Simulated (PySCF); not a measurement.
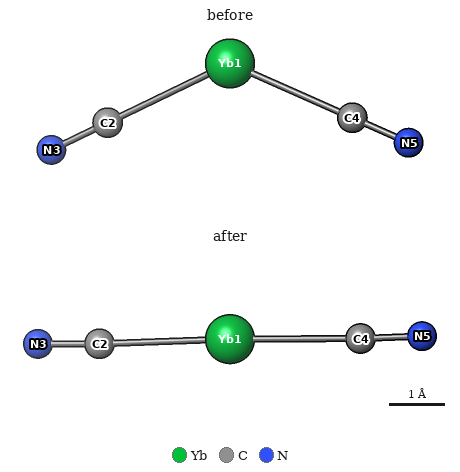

The structure of YbC₂N₂ before (top) and after (bottom) a relaxation, at one scale.

Style: ball-and-stick. Shown at a tilt.

Computed with PySCF 2.14.0, RKS PBE0, Yb lcecp-0-SVP with ECP60, C def2-SVP, N def2-SVP; non-relativistic Hamiltonian with scalar-relativistic core potentials; density fitting. Settings: symmetry kept (C2v).

### Describe what moved and what it gained.

After 19 geometry steps the energy has fallen by 9.72 kJ/mol. The largest force component goes from 0.68 to 0.014 eV/Å. Yb1 moves most after the best rigid fit: 1.00 Å. Largest moves by element: Yb 1.00 Å, N 0.56 Å, C 0.15 Å. Near-neighbour distances that change, for instance: Yb1–C2 2.544 → 2.477 Å. Among the angles between lasting bonds that change: C2–Yb1–C4 131.8° → 178.3°.

Cost: the PySCF run behind this (5 atoms in its input) took 64 s (wall time) on 2 threads of Intel Xeon Platinum 8375C (Ice Lake). The host was shared, so the time is rough.
